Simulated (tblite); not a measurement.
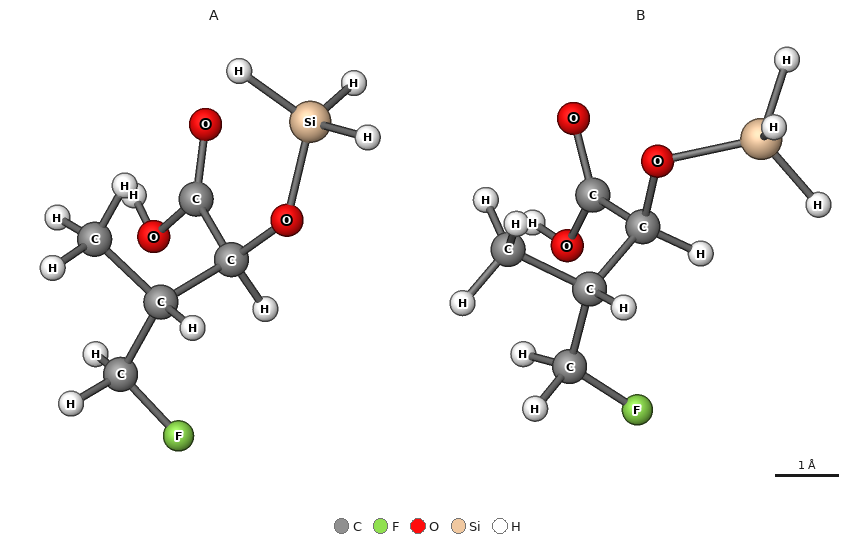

Two geometries of C$_{5}$H$_{11}$FO$_{3}$Si, drawn at one scale. One is the start of a relaxation, the other its converged end. A ball-and-stick model, seen from a free direction.

Level of theory: GFN2-xTB geometry optimisation, gas phase (tblite 0.8.0). 

**Which geometry has the lower energy?**

Structure A is the relaxed one. Over 237 geometry steps the energy falls by 134.3 kJ/mol. The largest moves after the best rigid fit, 2.18 Å, are those of H atoms. Largest moves by element: H 2.18 Å, O 1.30 Å, F 0.70 Å, C 0.58 Å, Si 0.48 Å. Near-neighbour distances that change, for instance: O–Si 3.753 → 2.647 Å, O–Si 1.707 → 1.632 Å, C–O 1.262 → 1.201 Å, H–O 1.030 → 0.972 Å. Among the angles between lasting bonds that change: C–O–Si 114.2° → 132.5°, O–Si–H 107.0° → 95.1°, C–O–H 121.9° → 110.3°. Among other motions, groups turn about C–O by about 125°, O–Si by about 50°, C–C by about 40°.

Cost: the GFN2-xTB geometry optimisation behind this (21 atoms in its input) took 3.5 s of wall time on one thread of Arm Neoverse N1, with a peak memory of 0.18 GiB. The host was shared with other jobs.
